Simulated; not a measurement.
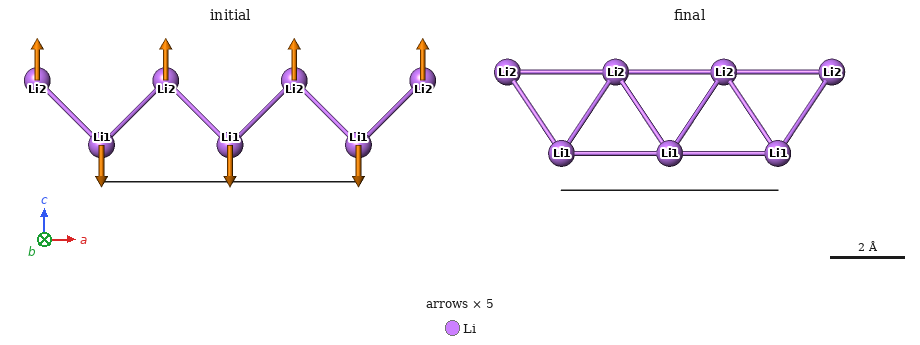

The structure of a free-standing layer of Li (a generated structure, set up in P4/nmm) (coarse preliminary run) before (left) and after (right) a relaxation, at one scale. The orange arrows give the displacements (the part carried along by the change of the cell is left out), magnified 5 times.

A ball-and-stick model of the 2 × 2 repeat of the cell, outlined in the plane, without the vacuum, seen along the b axis.

The calculation used an electronic-structure code, DFT PBE, scalar-relativistic, plane waves, PAW.

Input file:
```yaml
crystal:
  lattice:
    - [3.5, 0.0, 0.0]
    - [0.0, 3.5, 0.0]
    - [0.0, 0.0, 16.0]
  atoms:
    - { symbol: Li, position: [0.0, 0.5, 0.4453125] }
    - { symbol: Li, position: [0.5, 0.0, 0.5546875] }
  periodic: [true, true, false]
basis:
  ecutwfc: 420
kpoints:
  mp_grid: { grid: [6, 6, 1] }
hamiltonian:
  xc: pbe
scf:
  occupations: { method: gaussian, width: 0.1 }
  lower_state_search: "off"
output:
  forces: true
  stress: true
  eigenvalues: true
relax:
  adjacent_minimum: "off"
  f_tol: 0.04
  max_steps: 70
  cell: { stress_2d_tol: 0.16 }
```

Run as
```bash
dft run input.yaml --threads 1 --pin off --max-ram 2048MiB --backend cpu --events-out ev --progress --plain --runs-dir out
```

Q: Summarise the run.

A: The largest moves relative to the cell and the layer's centre, 0.23 Å, are those of Li1 and Li2. Li1 goes along the normal (−c). In the plane the drawn cell goes a 7.000 → 5.892 Å (−15.8 %), b 7.000 → 5.892 Å (−15.8 %). Some distances before and after: Li1–Li1 3.500 → 2.946 Å, Li1–Li2 3.031 → 3.042 Å. Bond angles that change, for instance: Li2–Li1–Li2 109.5° → 86.4°, Li2–Li1–Li2 70.5° → 57.9°. The energy falls by 93.7 meV per atom in 5 accepted moves (6 points after the start). Largest force component: 0.063 eV/Å at the start, 0.0049 eV/Å at the end. The SCF was repeated once at an unchanged geometry on a basis and grid sized afresh for the cell, which shifted the energy by 0.1 meV per atom at most. The program noted that it reset the height of the cell. Cost: 7.7 s on 1 thread of Intel(R) Xeon(R) 6975P-C (Granite Rapids), on a shared host, peak memory 0.45 GiB.
